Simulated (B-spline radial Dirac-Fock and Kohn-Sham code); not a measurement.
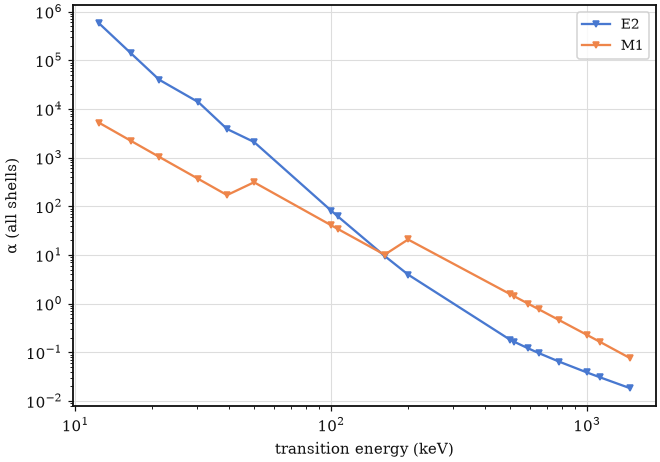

Total internal conversion coefficients against transition energy, at the marked points and joined by straight lines (also across edges). The total sums all shells and leaves out internal pair formation. The figure is for copernicium (Z = 112). Computed with a B-spline radial atomic code: a Dirac–Hartree–Slater potential of the neutral atom, no hole, surface-current nucleus.

Above what energy does an E2 transition emit more photons than conversion electrons?

Between 200 and 500 keV, where α drops through 1.

How do the multipoles rank at 106 keV?

E2 (62.7), M1 (34.5).
